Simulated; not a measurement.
Below: the electronic bands of armchair graphene nanoribbon (N = 13, H edges).

Method: DFT PBE, plane waves, PAW; relaxation at a fixed period. Run with stretch 0.98, cutoff 420 eV, 1×1×15 k-mesh, Fermi-Dirac occupations, smearing width 0.05 eV, PAW set soft 2. Values taken over the cell's volume include its vacuum. The program's warnings: stress SCF threshold loose.

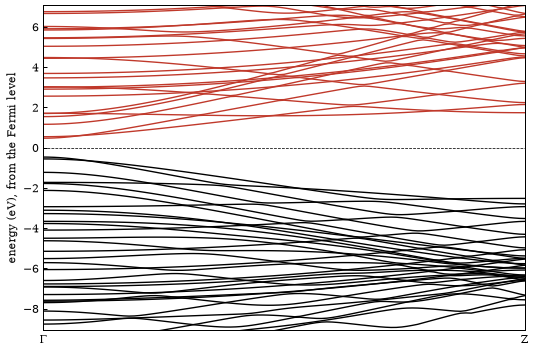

Electronic bands along the path; lines of filled and empty bands in two colours.

Question: What are the main numbers here, and why do they look so?

The 108 valence electrons fill 54 bands exactly, which allows a gap. The path shows a direct gap of 0.94 eV (valence top at Γ, conduction bottom at Γ).

Cost of the run (relaxation of atoms and bands, PBE, H2C13, 30 atoms, k-mesh 1×1×15, cutoff 420 eV): 88 s of wall time on 4 threads of Arm Neoverse V1, shared host.

[Hosts, paths, dates, database ids (printed as entryN), source tags and the programs' standing remarks are cut or masked in the printed files.]
